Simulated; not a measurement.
# La2Re: what a guessed cell relaxes into, part 2 of 3

Aim: relax a trial structure of La2Re and see where it ends.

DFT PBE, scalar-relativistic, plane waves, PAW. The steps go on from the part before.

### 3 Coarse relaxation

input.yaml reads:

```yaml
crystal:
  lattice:
    - [2.36481029, 1.36532386, 4.55417394]
    - [-2.36481029, 1.36532386, 4.55417394]
    - [0.0, -2.73064772, 4.55417394]
  atoms:
    - { symbol: La, position: [0.11132014, 0.11132014, 0.11132014] }
    - { symbol: La, position: [0.88867986, 0.88867986, 0.88867986] }
    - { symbol: Re, position: [0.5, 0.5, 0.5] }
basis:
  ecutwfc: 420
kpoints:
  mp_grid: { grid: [6, 6, 6] }
hamiltonian:
  xc: pbe
scf:
  occupations: { method: gaussian, width: 0.1 }
  lower_state_search: "off"
output:
  forces: true
  stress: true
  eigenvalues: true
relax:
  adjacent_minimum: "off"
  f_tol: 0.04
  max_steps: 70
  cell: { stress_tol: 0.4 }
```

On the command line:

```bash
$ dft run input.yaml --threads 1 --pin off --max-ram 2560MiB --backend cpu --events-out ev --progress --plain --runs-dir out
```

Log:

```text
Warning: RAYON_NUM_THREADS=1 ignored (pool sized by the plan → 1); use --threads N
Engine: dft, x86_64-unknown-linux-gnu
Pseudopotentials: kind: paw
Pseudopotential: La, paw, valence charge 11, recommended cutoff 420 eV (normal), La.paw
Pseudopotential: Re, paw, valence charge 15, recommended cutoff 420 eV (normal), Re.paw
Functional definition: PBE
  parameter kappa = 0.804
  parameter beta = 0.06672455060314922
  exchange = pbe_x(kappa = kappa, mu = beta*pi^2/3)
  correlation = pbe_c(beta = beta)
Crystal: 3 atoms, lattice volume = 88.225 Å³
Basis set: ecut = 420 eV, 1707 PW (Γ), exchange–correlation on 72×72×72 points (8 copies of the dense FFT grid, shifted against one another)
Bands: 23, of which v1, the nominal top of the filled ones, is band 19 counted from 1 (18 counted from 0)
Symmetry: 12 space group operations
Space group: R-3m (ITA 166), of the structure as read, at distance tolerance 4.5e-5 Å
k-points: 32 of 216
Non-local potential: La, projectors of the file, l = 0: 3, l = 1: 2, l = 2: 2, l = 3: 3
Non-local potential: Re, projectors of the file, l = 0: 3, l = 1: 2, l = 2: 2, l = 3: 1
PAW form: soft (Blöchl's): semilocal exchange-correlation on the pseudo side does not see the compensation charge
PAW one-centre angular grid: La, 590 points (default); XC on 64 Gauss nodes
PAW one-centre angular grid: Re, 590 points (default); XC on 64 Gauss nodes
Initial density: superposition of atomic densities (neutral atoms: chi_scale 0, normalization atom), corrected by the library's trained network
Initial wavefunctions: pseudopotential atomic-orbital guess
Functional: x = pbe(κ = 0.804, μ = 0.2195149727645171), c = pbe(β = 0.06672455060314922)
SCF iter   1: F=—  HF=-23364.864118 eV  |F-HF|=—  |Δ(HF+E_count)|=         —  Δρ=5.60e-3  dr2=4.48e-2  ethr=1.77e-3  ⟨swp⟩=5.8  Hψ=3557  notcnv=0
preconditioner: auto → Kerker (q_TF=auto, 2.360 Å⁻¹)  [metal: Δε(μ)=0.045 eV  Ē_g=9.791 eV  σ=0.100 eV  W_gap=0.25  n_scr=14 (ndim 8)  ℏωp=19.8 eV  f_vac=0.000  D(μ)=2.63/eV (n_scr^D=14)]
SCF iter   2: F=—  HF=-23364.861347 eV  |F-HF|=—  |Δ(HF+E_count)|=   2.77e-3  Δρ=3.14e-3  dr2=1.28e-2  ethr=1.21e-4  ⟨swp⟩=2.1  Hψ=1257  notcnv=0  defer=2
SCF iter   3: F=—  HF=-23364.861148 eV  |F-HF|=—  |Δ(HF+E_count)|=   1.99e-4  Δρ=6.85e-4  dr2=6.69e-4  ethr=3.46e-5  ⟨swp⟩=2.7  Hψ=1202  notcnv=0  defer=2
SCF iter   4: F=—  HF=-23364.861273 eV  |F-HF|=—  |Δ(HF+E_count)|=   1.25e-4  Δρ=2.24e-4  dr2=9.14e-5  ethr=1.81e-6  ⟨swp⟩=2.2  Hψ=1065  notcnv=0  defer=2
SCF iter   5: F=—  HF=-23364.861275 eV  |F-HF|=—  |Δ(HF+E_count)|=   2.16e-6  Δρ=7.00e-5  dr2=1.02e-5  ethr=2.47e-7  ⟨swp⟩=2.2  Hψ=962  notcnv=0  defer=2
SCF iter   6: F=—  HF=-23364.861276 eV  |F-HF|=—  |Δ(HF+E_count)|=   1.60e-7  Δρ=2.12e-5  dr2=1.11e-6  ethr=2.75e-8  ⟨swp⟩=2.0  Hψ=1017  notcnv=0  defer=2
SCF iter   7: F=-23364.861275 eV  HF=-23364.861275 eV  |F-HF|=5.76e-9  |Δ(HF+E_count)|=   8.08e-8  Δρ=6.61e-6  dr2=5.42e-8  ethr=2.70e-10  ⟨swp⟩=5.9  Hψ=3881  notcnv=0
SCF 1 converged in 7 iterations: F = -23364.861275 eV  dr2 = 5.42e-8
relax step   1: F+E_penalty+E_count = -23364.86127545 eV  Δ(F+E_penalty+E_count) = +0.000e0 eV  max|allowed force component| = 5.726e-1 eV/Å  Δτ_max = 0.0000 Å  P = +7.083 GPa  Ω = 88.225 Å³  (7 SCF iters, dr2 threshold 1.00e-7 eV, accepted)
Crystal: 3 atoms, lattice volume = 96.895 Å³
Basis set: ecut = 420 eV, 1881 PW (Γ), exchange–correlation on 72×72×72 points (8 copies of the dense FFT grid, shifted against one another)
Initial density: handed on by an earlier stage of this run
Initial wavefunctions: those handed on with the density
iter 1 solved again at ethr=7.17e-4 eV; its pass at ethr=3.10e-3 eV (dr2=2.65e-1 eV) is discarded
SCF iter   1: F=—  HF=-23365.223083 eV  |F-HF|=—  |Δ(HF+E_count)|=         —  Δρ=9.58e-3  dr2=2.64e-1  ethr=7.17e-4  ⟨swp⟩=1.0  Hψ=5988  notcnv=0
preconditioner: auto → Kerker (q_TF=auto, 2.324 Å⁻¹)  [metal: Δε(μ)=0.005 eV  Ē_g=9.609 eV  σ=0.100 eV  W_gap=0.03  n_scr=20 (ndim 8)  ℏωp=18.9 eV  f_vac=0.000  D(μ)=3.94/eV (n_scr^D=34)]
SCF iter   2: F=—  HF=-23365.184263 eV  |F-HF|=—  |Δ(HF+E_count)|=   3.88e-2  Δρ=5.72e-3  dr2=1.05e-1  ethr=7.14e-4  ⟨swp⟩=1.5  Hψ=755  notcnv=0
SCF iter   3: F=—  HF=-23365.158420 eV  |F-HF|=—  |Δ(HF+E_count)|=   2.58e-2  Δρ=1.19e-3  dr2=3.69e-3  ethr=2.82e-4  ⟨swp⟩=2.6  Hψ=1132  notcnv=0
SCF iter   4: F=—  HF=-23365.157730 eV  |F-HF|=—  |Δ(HF+E_count)|=   6.90e-4  Δρ=3.51e-4  dr2=2.45e-4  ethr=9.98e-6  ⟨swp⟩=2.0  Hψ=1311  notcnv=0
SCF iter   5: F=—  HF=-23365.157774 eV  |F-HF|=—  |Δ(HF+E_count)|=   4.37e-5  Δρ=1.18e-4  dr2=1.93e-5  ethr=6.61e-7  ⟨swp⟩=2.2  Hψ=1122  notcnv=0
SCF iter   6: F=—  HF=-23365.157784 eV  |F-HF|=—  |Δ(HF+E_count)|=   1.03e-5  Δρ=3.07e-5  dr2=1.36e-6  ethr=5.22e-8  ⟨swp⟩=2.0  Hψ=1197  notcnv=0
SCF iter   7: F=-23365.157785 eV  HF=-23365.157785 eV  |F-HF|=5.00e-8  |Δ(HF+E_count)|=   6.66e-7  Δρ=1.17e-5  dr2=2.03e-7  ethr=8.11e-10  ⟨swp⟩=9.8  Hψ=4679  notcnv=0
SCF 2 converged in 7 iterations: F = -23365.157785 eV  dr2 = 2.03e-7
relax step   2: F+E_penalty+E_count = -23365.15778475 eV  Δ(F+E_penalty+E_count) = -2.965e-1 eV  max|allowed force component| = 1.404e-1 eV/Å  Δτ_max = 0.0733 Å  P = +0.804 GPa  Ω = 96.895 Å³  energy of the carried Pulay correction = -1.410e-3 eV  (7 SCF iters, dr2 threshold 3.00e-7 eV, accepted)
Crystal: 3 atoms, lattice volume = 99.928 Å³
Basis set: ecut = 420 eV, 1949 PW (Γ), exchange–correlation on 72×72×72 points (8 copies of the dense FFT grid, shifted against one another)
iter 1 solved again at ethr=3.91e-4 eV; its pass at ethr=3.10e-3 eV (dr2=1.45e-1 eV) is discarded
SCF iter   1: F=—  HF=-23365.382671 eV  |F-HF|=—  |Δ(HF+E_count)|=         —  Δρ=7.20e-3  dr2=1.45e-1  ethr=3.91e-4  ⟨swp⟩=1.0  Hψ=6097  notcnv=0
preconditioner: auto → Kerker (q_TF=auto, 2.312 Å⁻¹)  [metal: Δε(μ)=0.003 eV  Ē_g=9.620 eV  σ=0.100 eV  W_gap=0.02  n_scr=20 (ndim 8)  ℏωp=18.6 eV  f_vac=0.000  D(μ)=3.79/eV (n_scr^D=34)]
SCF iter   2: F=—  HF=-23365.367821 eV  |F-HF|=—  |Δ(HF+E_count)|=   1.48e-2  Δρ=2.65e-3  dr2=1.95e-2  ethr=3.91e-4  ⟨swp⟩=1.6  Hψ=800  notcnv=0
SCF iter   3: F=—  HF=-23365.365595 eV  |F-HF|=—  |Δ(HF+E_count)|=   2.23e-3  Δρ=9.18e-4  dr2=1.39e-3  ethr=5.27e-5  ⟨swp⟩=2.0  Hψ=1195  notcnv=0
SCF iter   4: F=—  HF=-23365.365436 eV  |F-HF|=—  |Δ(HF+E_count)|=   1.59e-4  Δρ=4.38e-4  dr2=5.04e-4  ethr=3.76e-6  ⟨swp⟩=2.2  Hψ=1138  notcnv=0
SCF iter   5: F=—  HF=-23365.365408 eV  |F-HF|=—  |Δ(HF+E_count)|=   2.84e-5  Δρ=1.36e-4  dr2=4.78e-5  ethr=1.36e-6  ⟨swp⟩=2.0  Hψ=1103  notcnv=0
SCF iter   6: F=—  HF=-23365.365396 eV  |F-HF|=—  |Δ(HF+E_count)|=   1.20e-5  Δρ=4.36e-5  dr2=4.32e-6  ethr=1.29e-7  ⟨swp⟩=2.2  Hψ=1099  notcnv=0
SCF iter   7: F=-23365.365396 eV  HF=-23365.365396 eV  |F-HF|=8.68e-8  |Δ(HF+E_count)|=   4.39e-7  Δρ=1.13e-5  dr2=2.44e-7  ethr=8.11e-10  ⟨swp⟩=7.8  Hψ=5068  notcnv=0
SCF 3 converged in 7 iterations: F = -23365.365396 eV  dr2 = 2.44e-7
relax step   3: F+E_penalty+E_count = -23365.36539599 eV  Δ(F+E_penalty+E_count) = -2.076e-1 eV  max|allowed force component| = 1.261e-1 eV/Å  Δτ_max = 0.0077 Å  P = +0.326 GPa  Ω = 99.928 Å³  energy of the carried Pulay correction = -1.873e-3 eV  (7 SCF iters, dr2 threshold 3.00e-7 eV, accepted)
[... from here on, the SCF cycles and remarks between the steps are left out ...]
relax step   4: F+E_penalty+E_count = -23365.60348832 eV  Δ(F+E_penalty+E_count) = -2.381e-1 eV  max|allowed force component| = 1.511e-1 eV/Å  Δτ_max = 0.0655 Å  P = +0.151 GPa  Ω = 100.788 Å³  energy of the carried Pulay correction = -2.001e-3 eV  (7 SCF iters, dr2 threshold 3.00e-7 eV, accepted)
relax step   5: F+E_penalty+E_count = -23365.80496162 eV  Δ(F+E_penalty+E_count) = -2.015e-1 eV  max|allowed force component| = 1.421e-1 eV/Å  Δτ_max = 0.0043 Å  P = +0.645 GPa  Ω = 101.414 Å³  energy of the carried Pulay correction = -2.094e-3 eV  (7 SCF iters, dr2 threshold 3.00e-7 eV, accepted)
relax step   6: F+E_penalty+E_count = -23365.96094954 eV  Δ(F+E_penalty+E_count) = -1.560e-1 eV  max|allowed force component| = 3.600e-2 eV/Å  Δτ_max = 0.0488 Å  P = -0.063 GPa  Ω = 101.642 Å³  energy of the carried Pulay correction = -2.128e-3 eV  (8 SCF iters, dr2 threshold 3.00e-7 eV, accepted)
relax step   7: F+E_penalty+E_count = -23366.06043453 eV  Δ(F+E_penalty+E_count) = -9.948e-2 eV  max|allowed force component| = 9.239e-2 eV/Å  Δτ_max = 0.0291 Å  P = -0.045 GPa  Ω = 100.565 Å³  energy of the carried Pulay correction = -1.968e-3 eV  (8 SCF iters, dr2 threshold 3.00e-7 eV, accepted)
relax step   8: F+E_penalty+E_count = -23366.08441533 eV  Δ(F+E_penalty+E_count) = -2.398e-2 eV  max|allowed force component| = 1.235e-1 eV/Å  Δτ_max = 0.0562 Å  P = -0.696 GPa  Ω = 98.348 Å³  energy of the carried Pulay correction = -1.634e-3 eV  (7 SCF iters, dr2 threshold 3.00e-7 eV, accepted)
relax step   9: F+E_penalty+E_count = -23366.08717305 eV  Δ(F+E_penalty+E_count) = -2.758e-3 eV  max|allowed force component| = 7.813e-2 eV/Å  Δτ_max = 0.0150 Å  P = +0.379 GPa  Ω = 97.735 Å³  energy of the carried Pulay correction = -1.540e-3 eV  (7 SCF iters, dr2 threshold 3.00e-7 eV, accepted)
relax step  10: F+E_penalty+E_count = -23366.08792071 eV  Δ(F+E_penalty+E_count) = -7.477e-4 eV  max|allowed force component| = 2.844e-3 eV/Å  Δτ_max = 0.0048 Å  P = +0.013 GPa  Ω = 97.982 Å³  energy of the carried Pulay correction = -1.578e-3 eV  (7 SCF iters, dr2 threshold 3.00e-7 eV, accepted)
relax step  11: F+E_penalty+E_count = -23366.28954206 eV  Δ(F+E_penalty+E_count) = -2.016e-1 eV  max|allowed force component| = 9.747e-3 eV/Å  Δτ_max = 0.0000 Å  P = +2.257 GPa  Ω = 97.982 Å³  stress off target by 6.12e0 GPa  SCF on the basis re-selected at this cell (its energy is not comparable with the rows above)  (7 SCF iters)
relax step  12: F+E_penalty+E_count = -23366.40972996 eV  Δ(F+E_penalty+E_count) = -1.202e-1 eV  max|allowed force component| = 5.766e-2 eV/Å  Δτ_max = 0.0045 Å  P = +1.732 GPa  Ω = 99.955 Å³  energy of the carried Pulay correction = -2.950e-4 eV  (6 SCF iters, dr2 threshold 3.00e-7 eV, accepted)
relax step  13: F+E_penalty+E_count = -23366.49840680 eV  Δ(F+E_penalty+E_count) = -8.868e-2 eV  max|allowed force component| = 7.848e-2 eV/Å  Δτ_max = 0.0017 Å  P = +1.483 GPa  Ω = 101.307 Å³  energy of the carried Pulay correction = -5.207e-4 eV  (6 SCF iters, dr2 threshold 3.00e-7 eV, accepted)
relax step  14: F+E_penalty+E_count = -23366.55825465 eV  Δ(F+E_penalty+E_count) = -5.985e-2 eV  max|allowed force component| = 9.561e-2 eV/Å  Δτ_max = 0.0127 Å  P = +1.017 GPa  Ω = 103.669 Å³  energy of the carried Pulay correction = -9.725e-4 eV  (7 SCF iters, dr2 threshold 3.00e-7 eV, accepted)
relax step  15: F+E_penalty+E_count = -23366.58903875 eV  Δ(F+E_penalty+E_count) = -3.078e-2 eV  max|allowed force component| = 8.928e-2 eV/Å  Δτ_max = 0.0094 Å  P = +0.223 GPa  Ω = 104.948 Å³  energy of the carried Pulay correction = -1.246e-3 eV  (7 SCF iters, dr2 threshold 3.00e-7 eV, accepted)
relax step  16: F+E_penalty+E_count = -23366.59670881 eV  Δ(F+E_penalty+E_count) = -7.670e-3 eV  max|allowed force component| = 2.039e-2 eV/Å  Δτ_max = 0.0223 Å  P = +0.002 GPa  Ω = 107.289 Å³  energy of the carried Pulay correction = -1.815e-3 eV  (8 SCF iters, dr2 threshold 3.00e-7 eV, accepted)
relax step  17: F+E_penalty+E_count = -23366.61037671 eV  Δ(F+E_penalty+E_count) = -1.367e-2 eV  max|allowed force component| = 2.022e-2 eV/Å  Δτ_max = 0.0000 Å  P = +0.204 GPa  Ω = 107.289 Å³  stress off target by 5.60e-1 GPa  SCF on the basis re-selected at this cell (its energy is not comparable with the rows above)  (6 SCF iters)
relax step  18: F+E_penalty+E_count = -23366.61468868 eV  Δ(F+E_penalty+E_count) = -4.312e-3 eV  max|allowed force component| = 1.901e-3 eV/Å  Δτ_max = 0.0142 Å  P = +0.081 GPa  Ω = 109.008 Å³  energy of the carried Pulay correction = -2.324e-4 eV  (6 SCF iters, dr2 threshold 3.00e-7 eV, accepted)
iter 1 solved again at ethr=2.36e-6 eV; its pass at ethr=3.10e-3 eV (dr2=8.72e-4 eV) is discarded
SCF iter   1: F=—  HF=-23366.614926 eV  |F-HF|=—  |Δ(HF+E_count)|=         —  Δρ=3.13e-5  dr2=3.29e-7  ethr=2.36e-6  ⟨swp⟩=3.0  Hψ=5617  notcnv=0
eigensolver tolerance schedule: the retry pair's looser diagonalisation over-reported the residual by 2649.13 of it (diagonalisation noise at an unbounded share of the residual, at the tolerance the schedule requests for it); recorded, not acted on — ethr = c·dr2/N_el stays at c = 1.0e-1
preconditioner: auto → Kerker (q_TF=auto, 2.279 Å⁻¹)  [metal: Δε(μ)=0.043 eV  Ē_g=9.570 eV  σ=0.100 eV  W_gap=0.23  n_scr=28 (ndim 8)  ℏωp=17.8 eV  f_vac=0.000  D(μ)=3.23/eV (n_scr^D=28)]
SCF iter   2: F=—  HF=-23366.614899 eV  |F-HF|=—  |Δ(HF+E_count)|=   2.70e-5  Δρ=1.61e-5  dr2=1.11e-7  ethr=8.90e-10  ⟨swp⟩=3.0  Hψ=1540  notcnv=0
SCF iter   3: F=—  HF=-23366.614899 eV  |F-HF|=—  |Δ(HF+E_count)|=   6.97e-7  Δρ=2.09e-6  dr2=1.73e-8  ethr=2.99e-10  ⟨swp⟩=2.0  Hψ=1301  notcnv=0
SCF iter   4: F=—  HF=-23366.614899 eV  |F-HF|=—  |Δ(HF+E_count)|=   1.15e-9  Δρ=9.14e-7  dr2=2.40e-9  ethr=4.66e-11  ⟨swp⟩=1.4  Hψ=755  notcnv=0
iter 5 did not close the SCF: its close was put off for the readings that it lacked (scf_convergence_deferred on its scf_iter line)
SCF iter   5: F=-23366.614899 eV  HF=-23366.614899 eV  |F-HF|=7.28e-12  |Δ(HF+E_count)|=  8.66e-10  Δρ=2.78e-7  dr2=1.52e-10  ethr=6.49e-12  ⟨swp⟩=2.0  Hψ=1267  notcnv=0
SCF iter   6: F=-23366.614899 eV  HF=-23366.614899 eV  |F-HF|=3.64e-12  |Δ(HF+E_count)|=  3.64e-11  Δρ=7.16e-8  dr2=9.22e-12  ethr=1.00e-12  ⟨swp⟩=3.8  Hψ=2521  notcnv=0
SCF 19 converged in 6 iterations: F = -23366.614899 eV  dr2 = 9.22e-12
relax step  19: F+E_penalty+E_count = -23366.61489947 eV  Δ(F+E_penalty+E_count) = -2.108e-4 eV  max|allowed force component| = 1.401e-3 eV/Å  Δτ_max = 0.0000 Å  P = +0.078 GPa  Ω = 109.008 Å³  stress off target by 2.00e-1 GPa  SCF on the basis re-selected at this cell (its energy is not comparable with the rows above)  (6 SCF iters)
basis re-selected at this cell: Δ(F+E_penalty+E_count) = -2.108e-4 eV, ΔP = -0.004 GPa vs the last step (what re-selecting the basis moved, of the pressure what is left beyond the Pulay correction that the steps carried, after the strain that the cell walked since its last selection, with what the two solves' SCF thresholds leave and, on support functions, any second-order correction that the steps lacked; it is no measure of the basis error at this ecutwfc). This SCF's stress stands 2.00e-1 GPa from its target on what of the cell is left free (relax.cell.stress_tol is 4.00e-1 GPa) and its largest allowed force component is 1.40e-3 eV/Å (relax.f_tol is 4.00e-2 eV/Å): within both
SCF converged after 6 iterations
Free energy (F): -23366.614899 eV
Harris-Foulkes:  -23366.614899 eV  (|F-HF|=3.64e-12)
Internal energy: -23366.598771 eV  (E = F + TS)
E sigma→0 (E₀):  -23366.606835 eV
Entropy (-TS):   -0.016128 eV (-5.376 meV/atom)
Fermi energy:    9.871668 eV
--- Per-component energies (eV) ---
  E_band       = -367.024696
  E_kinetic    = 927.451500
  E_local      = -3324.651514  (includes V_loc(G=0)·N_el)
  E_nonlocal   = 248.996609
  E_hartree    = 1325.495433
  E_xc         = -679.804882
  E_vxc        = -595.822682  (∫ρ·V_xc dr)
  E_paw        = -19495.208933  (= ΣΔE_a)
  E_vpaw       = -273.989486  (= ΣTr[D̂ρ^β])
  E_aug_tail   = -0.000078  (compensation charges beyond the density's cutoff)
  E_ewald      = -2368.876907
  E_smearing   = -0.016128  (= −TS)
  E_closure    = 0.000000  (closes the sum)
  Σ components = -23366.614899   (vs F -23366.614899, Δ=0.00e0)
--- Forces (eV/Å), atoms counted from 1 ---
  atom   1  La     0.00000000    -0.00000000    -0.00140093
  atom   2  La    -0.00000000     0.00000000     0.00140093
  atom   3  Re     0.00000000     0.00000000     0.00000000
  max |Σ_I F_I| component: 1.16e-18 eV/Å
--- Stress (GPa, compression-positive) ---
        0.016515       0.000000      -0.000000
        0.000000       0.016515       0.000000
       -0.000000       0.000000       0.199537
  P = ⅓ Tr σ = 0.0775 GPa (0.775 kbar)
--- Band table (eV; the first three rows and the last of 32) ---
  k-point 0: bands = ["-68.4065", "-30.4541", "-30.4541", "-30.3597", "-22.1763", "-22.0806", "-6.4477", "-5.8601", "-5.8601", "-5.7157", "-5.6926", "-5.6926", "6.2890", "8.3310", "8.3559", "8.3559", "8.7505", "8.7505", "8.8389", "10.4071", "11.4201", "11.4201", "12.0229"]
  k-point 1: bands = ["-68.4065", "-30.4588", "-30.4549", "-30.3580", "-22.1570", "-22.0814", "-6.3977", "-5.9691", "-5.8701", "-5.8294", "-5.7297", "-5.7029", "6.7792", "8.0083", "8.4590", "8.6407", "8.7517", "8.8472", "9.5415", "10.0110", "11.2656", "11.6685", "12.0820"]
  k-point 2: bands = ["-68.4064", "-30.4680", "-30.4565", "-30.3544", "-22.1175", "-22.0838", "-6.3231", "-6.1593", "-5.9928", "-5.8841", "-5.8083", "-5.7694", "7.5122", "7.7847", "8.9272", "8.9994", "9.0215", "9.3023", "9.3858", "10.6067", "11.5117", "11.8779", "12.0059"]
  k-point 31: bands = ["-68.4065", "-30.4541", "-30.4541", "-30.3597", "-22.1634", "-22.0938", "-6.2699", "-5.9185", "-5.8754", "-5.8754", "-5.6762", "-5.6762", "6.8174", "8.1222", "8.3569", "8.3569", "8.5225", "8.6972", "8.6972", "9.9157", "11.3345", "11.3345", "12.1470"]
--- Relaxed structure (16 steps of the walk, 16 accepted, 3 SCFs on fresh bases) ---
  F+E_penalty+E_count = -23366.61489947 eV   max|allowed force component| = 1.401e-3 eV/Å   (the final SCF, on the basis selected at the relaxed cell)
  cell:  # Å, volume = 109.0080 Å³
    - [2.090710404065044, 1.207072214584505, 7.199132284103832]
    - [-2.090710404065044, 1.207072214584505, 7.199132284103832]
    - [1.0105166509482768e-33, -2.4141444291690086, 7.199132284103832]
  atoms:
    - { symbol: La, position: [0.09458588575600181, 0.09458588575600181, 0.09458588575600183] }
    - { symbol: La, position: [0.9054141142439982, 0.9054141142439982, 0.9054141142439983] }
    - { symbol: Re, position: [0.5, 0.5, 0.5000000000000001] }
```

Wall time 99 s (1 thread of Intel Xeon at 2.70GHz, shared host); peak memory 0.54 GiB.

Step by step:

```
step  energy from step 1 (eV/cell)  largest force component (eV/Å)  pressure (GPa)  volume (Å³)
   1                        0.0000                          0.5726            7.08        88.23
   2                       -0.2965                          0.1404            0.80        96.89
   3                       -0.5041                          0.1261            0.33        99.93
   4                       -0.7422                          0.1511            0.15       100.79
   5                       -0.9437                          0.1421            0.64       101.41
   6                       -1.0997                          0.0360           -0.06       101.64
   7                       -1.1992                          0.0924           -0.04       100.57
   8                       -1.2231                          0.1235           -0.70        98.35
   9                       -1.2259                          0.0781            0.38        97.73
  10                       -1.2266                          0.0028            0.01        97.98
  11                       -1.4283                          0.0097            2.26        97.98
  12                       -1.5485                          0.0577            1.73        99.96
  13                       -1.6371                          0.0785            1.48       101.31
  14                       -1.6970                          0.0956            1.02       103.67
  15                       -1.7278                          0.0893            0.22       104.95
  16                       -1.7354                          0.0204            0.00       107.29
  17                       -1.7491                          0.0202            0.20       107.29
  18                       -1.7534                          0.0019            0.08       109.01
  19                       -1.7536                          0.0014            0.08       109.01
```

Step 1 is the start. Steps 11, 17, 19 each repeat the geometry before them on a plane-wave basis chosen anew, so the energy can jump there without any move.

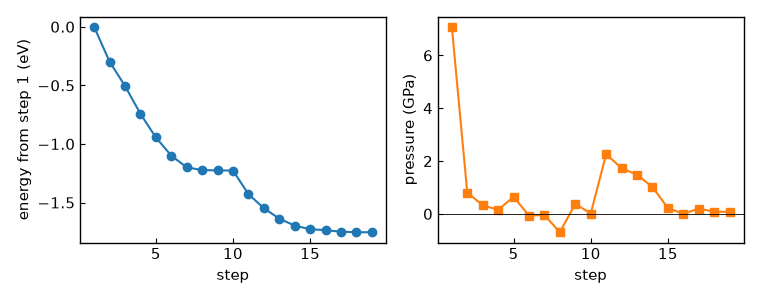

Energy and pressure along the relaxation.

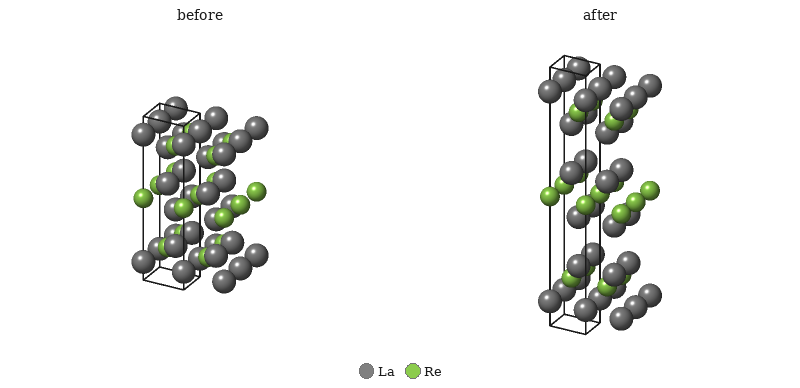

Before and after, at one scale.

Lengths and angles in the start's conventional setting:

|  | before | after | change |
| --- | --- | --- | --- |
| a (Å) | 4.730 | 4.181 | -11.6 % |
| b (Å) | 4.730 | 4.181 | -11.6 % |
| c (Å) | 13.663 | 21.597 | +58.1 % |
| volume (Å³/atom) | 29.41 | 36.34 | +23.6 % |
| shortest distance (Å) | 2.833 | 2.873 | +1.4 % |
| space group (0.01 Å) | R-3m | R-3m | same |

The run keeps the 12 symmetry operations of the start, so it could not have lowered the symmetry.

[end of part 2 of 3]
